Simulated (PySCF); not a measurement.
# CCl2 (dichloromethylene) at FCI/STO-6G

Aim: the vertical singlet–triplet gap of CCl2 (dichloromethylene) at FCI/STO-6G, from 2 runs. The job is set up through a Python script.

The results are computed with PySCF 2.14.0.

### Step 1. The molecule

The species is CCl2 (3 atoms), typed as a singlet with charge 0. As SMILES, `Cl[C]Cl`. The coordinates come from a PBE0-D4/def2-TZVP relaxation.

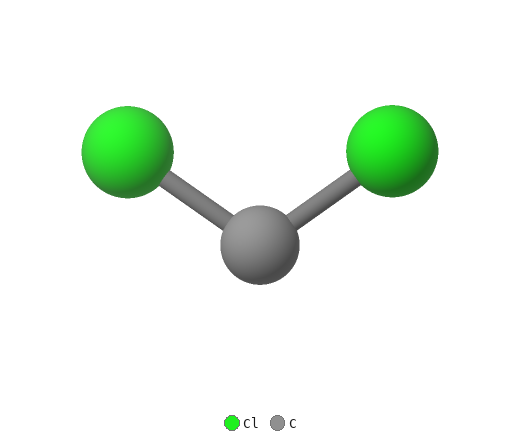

The structure, seen from a chosen angle (chlorine green, carbon grey).

### Step 2. A single-point energy at FCI/STO-6G

Input file job.py:

```python
# Cl[C]Cl
from pyscf import gto, mcscf
from pyscf import fci

mol = gto.Mole()
mol.atom = [
    ('Cl', (1.236700, -0.329300, 0.644300)),
    ('C', (-0.231600, -0.585100, -0.189800)),
    ('Cl', (-1.005100, 0.914500, -0.454500)),
]
mol.verbose = 4
mol.charge = 0
mol.basis = 'sto-6g'
mol.max_memory = 1860
mol.build()

mf = mol.RHF()
mf.conv_tol = 1e-10
mf.kernel()
if not mf.converged:
    mf = mf.newton().run(mf.mo_coeff, mf.mo_occ)

cas = mcscf.CASCI(mf, mf.mo_coeff.shape[-1] - 11, (mol.nelec[0] - 11, mol.nelec[1] - 11))  # full CI above the frozen core
cas.fcisolver = fci.direct_spin0.FCI(mol)  # even spin states alone
cas.kernel()
print('<S^2> = %.4f' % cas.fcisolver.spin_square(cas.ci, cas.ncas, cas.nelecas)[0])
e_tot = cas.e_tot
print(f'total energy: {e_tot:.8f} hartree')
```

The run is started by

```console
$ OMP_NUM_THREADS=1 python job.py
```

Output:

```text
PySCF version 2.14.0

[INPUT] num. atoms = 3
[INPUT] num. electrons = 40
[INPUT] charge = 0
[INPUT] spin (= nelec alpha-beta = 2S) = 0
[INPUT] symmetry False subgroup None
[INPUT] Mole.unit = angstrom
[INPUT] Symbol           X                Y                Z      unit          X                Y                Z       unit  Magmom
[INPUT]  1 Cl     1.236700000000  -0.329300000000   0.644300000000 AA    2.337024298250  -0.622286812819   1.217550542057 Bohr   0.0
[INPUT]  2 C     -0.231600000000  -0.585100000000  -0.189800000000 AA   -0.437660570449  -1.105678755483  -0.358670018442 Bohr   0.0
[INPUT]  3 Cl    -1.005100000000   0.914500000000  -0.454500000000 AA   -1.899363727800   1.728154540915  -0.858880523615 Bohr   0.0

nuclear repulsion = 118.034069087708
number of shells = 13
number of NR pGTOs = 138
number of NR cGTOs = 23
basis = sto-6g
ecp = {}

******** <class 'pyscf.scf.hf.RHF'> ********
method = RHF
initial guess = minao
damping factor = 0
level_shift factor = 0
DIIS = <class 'pyscf.scf.diis.CDIIS'>
diis_start_cycle = 1
diis_space = 8
diis_damp = 0
SCF conv_tol = 1e-10
SCF conv_tol_grad = None
SCF max_cycles = 50
direct_scf = True
direct_scf_tol = 1e-13
Set gradient conv threshold to 1e-05
Initial guess from minao.
init E= -953.390072231202
  HOMO = -0.221424449164173  LUMO = 0.0253153112198108  gap/eV = 6.71413
cycle= 1 E= -953.52079354439  delta_E= -0.131  |g|= 0.414  |ddm|=  2.5
  HOMO = -0.387209377651417  LUMO = 0.00797585806964279  gap/eV = 10.75354
cycle= 2 E= -953.589343161089  delta_E= -0.0685  |g|= 0.194  |ddm|= 1.09
  HOMO = -0.345121085589138  LUMO = 0.122225703698828  gap/eV = 12.71715
cycle= 3 E= -953.605271308966  delta_E= -0.0159  |g|= 0.0329  |ddm|= 0.298
  HOMO = -0.349690806860921  LUMO = 0.135038645618684  gap/eV = 13.19016
cycle= 4 E= -953.606939043342  delta_E= -0.00167  |g|= 0.00715  |ddm|= 0.205
  HOMO = -0.349680851212274  LUMO = 0.134479031172533  gap/eV = 13.17466
cycle= 5 E= -953.607021614672  delta_E= -8.26e-05  |g|= 0.000989  |ddm|= 0.0506
  HOMO = -0.349541015714681  LUMO = 0.134772057438219  gap/eV = 13.17883
cycle= 6 E= -953.607022555984  delta_E= -9.41e-07  |g|= 0.000184  |ddm|= 0.00338
  HOMO = -0.349576955723006  LUMO = 0.134737190071633  gap/eV = 13.17886
cycle= 7 E= -953.607022590661  delta_E= -3.47e-08  |g|= 3.96e-05  |ddm|= 0.000648
  HOMO = -0.349565493753274  LUMO = 0.134739002129674  gap/eV = 13.17860
cycle= 8 E= -953.607022592209  delta_E= -1.55e-09  |g|= 3.95e-06  |ddm|= 0.000178
  HOMO = -0.34956810826176  LUMO = 0.134740313022759  gap/eV = 13.17870
cycle= 9 E= -953.607022592223  delta_E= -1.39e-11  |g|= 4.74e-07  |ddm|= 1.54e-05
  HOMO = -0.349567498383551  LUMO = 0.134740227767539  gap/eV = 13.17868
Extra cycle  E= -953.607022592222  delta_E= 9.09e-13  |g|= 1.78e-07  |ddm|= 1.27e-06
converged SCF energy = -953.607022592222

******** <class 'pyscf.mcscf.casci.CASCI'> ********
CAS (9e+9e, 12o), ncore = 11, nvir = 0
natorb = False
canonicalization = True
sorting_mo_energy = False
******** <class 'pyscf.fci.direct_spin0.FCISolver'> ********
max. cycles = 100
conv_tol = 1e-10
davidson only = False
linear dependence = 1e-14
level shift = 0.001
max iter space = 12
nroots = 1
pspace_size = 400
spin = None
Density matrix diagonal elements [1.99253205 1.99684346 1.97679347 1.97384723 1.98766781 1.96986252
 1.98900374 1.9947608  1.93225217 0.09991003 0.04431439 0.04221232]
CASCI converged
CASCI E = -953.696945474971  E(CI) = -61.1269545865052  S^2 = 0.0000000
<S^2> = 0.0000
total energy: -953.69694547 hartree
```

Wall time 1.5 s (1 thread of AMD EPYC 7R43 (Zen 3), shared host); peak memory 0.12 GiB.

### Step 3. The triplet

Input file input.py:

```python
from pyscf import gto, mcscf

mol = gto.M(
    atom='Cl 1.236700 -0.329300 0.644300; C -0.231600 -0.585100 -0.189800; Cl -1.005100 0.914500 -0.454500',
    charge=0,
    verbose=3,
    spin=2,
    basis='sto-6g',
    max_memory=1860,
)

myscf = mol.ROHF()
myscf.conv_tol = 1e-10
myscf.kernel()
if not myscf.converged:
    myscf = myscf.newton().run(myscf.mo_coeff, myscf.mo_occ)

cas = mcscf.CASCI(myscf, myscf.mo_coeff.shape[-1] - 11, (mol.nelec[0] - 11, mol.nelec[1] - 11))  # full CI above the frozen core
cas.fix_spin_(ss=2.0)
cas.kernel()
e_tot = cas.e_tot
print('E = %.10f Eh' % e_tot)
```

The run is started by

```console
$ OMP_NUM_THREADS=1 python input.py
```

Output:

```text
converged SCF energy = -953.620885865929
CASCI E = -953.681096149205  E(CI) = -61.1111902197299  S^2 = 2.0000000
E = -953.6810961492 Eh
```

Run time: 2.2 s. Hardware: 1 thread of AMD EPYC 7R43 (Zen 3), shared host; peak memory 0.12 GiB.

### Step 4. What came out

At FCI/STO-6G, 11 core orbitals frozen:

| quantity | value |
| --- | --- |
| singlet: total energy | -953.69695 Eh |
| singlet: dipole moment (Hartree–Fock density) | 0.15 D |
| singlet: HOMO energy (Hartree–Fock orbitals) | -9.51 eV |
| singlet: LUMO energy (Hartree–Fock orbitals) | 3.67 eV |
| singlet: HOMO–LUMO gap (Hartree–Fock orbitals) | 13.18 eV |
| singlet: correlation energy (11 core orbitals frozen) | -89.9 mEh |
| triplet: total energy | -953.68110 Eh |
| triplet: dipole moment (Hartree–Fock density) | 1.39 D |
| triplet: correlation energy (11 core orbitals frozen) | -60.2 mEh |
| vertical energy of the triplet above the singlet | 0.431 eV |

What this shows: At this shape the triplet lies 0.43 eV (41.6 kJ/mol) above the singlet.
